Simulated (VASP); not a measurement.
## Two runs on Ge

System: Ge (2 atoms in the cell).
Method of the first run: DFT, plane waves, PAW, settings varied from a PBE run (VASP 6.6.1).

The structure was built on a prototype by a generator. The geometry comes from this level: r2SCAN (a point of a series of strains). 

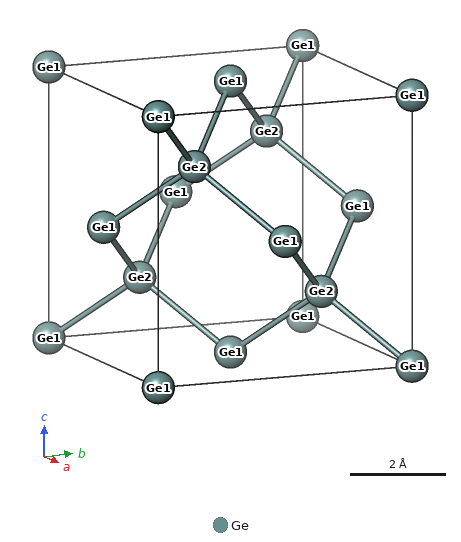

Figure 1. The input geometry (ball-and-stick view of the cell 4 times as large as that of the calculation, set on its symmetry axes, seen slightly off an axis; atoms are numbered from 1 in the order of the input).

**INCAR, the first run**
```
ENCUT = 520.000000
SIGMA = 0.020000
EDIFF = 1.00e-07
GGA = PE
PREC = Accurate
IBRION = -1
ISIF = 2
ISMEAR = -1
NBANDS = 21
NELM = 120
NSW = 0
LASPH = .TRUE.
LCHARG = .FALSE.
LWAVE = .FALSE.
LREAL = .FALSE.
ALGO = Damped
TIME = 0.2
```

**KPOINTS, the first run**
```
KPOINTS created by Atomic Simulation Environment
0
Gamma
8 8 8
0 0 0
```

**POSCAR, the first run**
```
Ge
 1.0000000000000000
     0.0000000000000000    2.9219797175000002    2.9219797175000002
     2.9219797175000002    0.0000000000000000    2.9219797175000002
     2.9219797175000002    2.9219797175000002    0.0000000000000000
 Ge
   2
Cartesian
  0.0000000000000000  0.0000000000000000  0.0000000000000000
  1.4609898587500001  1.4609898587500001  1.4609898587500001
```

Command:
```bash
mpirun -np 1 vasp_std
```

Hardware: 1 CPU thread, shared host.

**OSZICAR and lines of OUTCAR (the first run)**
```
N       E                     dE             d eps       ncg     rms           ort
DAV:   1     0.243906424955E+03    0.24391E+03   -0.12713E+04   609   0.387E+03
DAV:   2     0.660679987672E+02   -0.17784E+03   -0.17345E+03   609   0.633E+02
DAV:   3     0.622864692050E+01   -0.59839E+02   -0.58105E+02   609   0.213E+02
DAV:   4    -0.653268675824E+01   -0.12761E+02   -0.12518E+02   609   0.117E+02
DAV:   5    -0.888085800976E+01   -0.23482E+01   -0.23213E+01   609   0.473E+01
SDA:   6    -0.881969622985E+01    0.61162E-01   -0.88885E-01   609   0.444E+00   0.000E+00
DMP:   7    -0.889596123941E+01   -0.76265E-01   -0.79999E-01   609   0.235E+00   0.318E+00
[...]
DMP:  21    -0.901088600856E+01   -0.82566E-05   -0.56725E-05   609   0.166E-04   0.227E-04
DMP:  22    -0.901088977010E+01   -0.37615E-05   -0.26998E-05   609   0.842E-05   0.978E-05
DMP:  23    -0.901089150622E+01   -0.17361E-05   -0.12353E-05   609   0.407E-05   0.405E-05
DMP:  24    -0.901089227096E+01   -0.76474E-06   -0.56046E-06   609   0.206E-05   0.143E-05
DMP:  25    -0.901089262654E+01   -0.35558E-06   -0.31286E-06   609   0.124E-05   0.628E-06
DMP:  26    -0.901089285054E+01   -0.22400E-06   -0.20931E-06   609   0.764E-06   0.543E-06
DMP:  27    -0.901089301263E+01   -0.16209E-06   -0.13428E-06   609   0.427E-06   0.471E-06
DMP:  28    -0.901089311819E+01   -0.10556E-06   -0.77633E-07   609   0.222E-06   0.320E-06
DMP:  29    -0.901089317924E+01   -0.61042E-07   -0.42060E-07   609   0.115E-06   0.184E-06
   1 F= -.90108932E+01 E0= -.90107738E+01  d E =-.238752E-03
[... from OUTCAR:]
   NELECT =      28.0000    total number of electrons
 E-fermi :   4.0011
  free  energy   TOTEN  =        -9.0108931792 eV
  energy  without entropy=       -9.0106544276  energy(sigma->0) =       -9.01077380
```

For the second run the input was changed thus:
```diff
-PREC = Accurate
-NELM = 120
-ALGO = Damped
-TIME = 0.2
+PREC = Medium
+NELM = 58
```

Predict how the results change.

The free energy of the second run is 1.0 meV per atom lower, which comes mainly from the change of cutoff or grids; a solver setting shouldn't move a converged energy. The SCF takes 13 iterations against 29.

**OSZICAR and lines of OUTCAR (the second run)**
```
N       E                     dE             d eps       ncg     rms          rms(c)
DAV:   1     0.190919012745E+03    0.19092E+03   -0.14469E+04  1328   0.345E+03
DAV:   2     0.193308480408E+02   -0.17159E+03   -0.16683E+03  1218   0.632E+02
DAV:   3    -0.811152508534E+01   -0.27442E+02   -0.27304E+02  1398   0.144E+02
DAV:   4    -0.905620327436E+01   -0.94468E+00   -0.94423E+00  1378   0.313E+01
DAV:   5    -0.907238620729E+01   -0.16183E-01   -0.16183E-01  1386   0.457E+00    0.280E+00
DAV:   6    -0.903291460407E+01    0.39472E-01   -0.18013E-02  1581   0.151E+00    0.166E+00
DAV:   7    -0.901117735312E+01    0.21737E-01   -0.36779E-02  1333   0.191E+00    0.142E-01
DAV:   8    -0.901275406661E+01   -0.15767E-02   -0.53909E-03  1348   0.977E-01    0.392E-02
DAV:   9    -0.901291813919E+01   -0.16407E-03   -0.25595E-04  1371   0.233E-01    0.153E-02
DAV:  10    -0.901295903489E+01   -0.40896E-04   -0.62338E-05  1530   0.671E-02    0.531E-03
DAV:  11    -0.901296165977E+01   -0.26249E-05   -0.89587E-06  1510   0.492E-02    0.179E-03
DAV:  12    -0.901296154293E+01    0.11684E-06   -0.81923E-07  1568   0.176E-02    0.437E-04
DAV:  13    -0.901296149965E+01    0.43281E-07   -0.41999E-08   981   0.241E-03
   1 F= -.90129615E+01 E0= -.90128422E+01  d E =-.238561E-03
[... from OUTCAR:]
   NELECT =      28.0000    total number of electrons
 E-fermi :   4.0015
  free  energy   TOTEN  =        -9.0129614997 eV
  energy  without entropy=       -9.0127229384  energy(sigma->0) =       -9.01284222
```

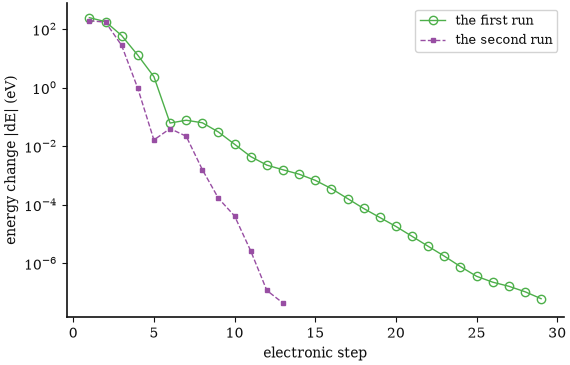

Figure 2. Convergence of the two runs: energy change |dE| against the electronic step. The first run takes 29 steps in all, and the second run takes 13.

**The two runs side by side**

| quantity | the first run | the second run |
| --- | --- | --- |
| outcome | converged | converged |
| free energy per atom (eV) | −4.5054 | −4.5065 |
| gap on the mesh (eV) | 0.00 | 0.00 |
| pressure (GPa) | −2.30 | −2.26 |
| largest force (eV/Å) | 0.000 | 0.000 |
| SCF iterations | 29 | 13 |
| irreducible k-points | 29 | 29 |

For the second run: These settings are looser than, or depart from, a standard set-up, so the numbers are not reference values for this system.

Run times: of two timed runs behind this (inputs of 2 atoms), the shorter needed 9.3 s of wall time and the longer 30 s, on one MPI rank of Intel Xeon Platinum 8488C. The machines were shared, so the times are rough.
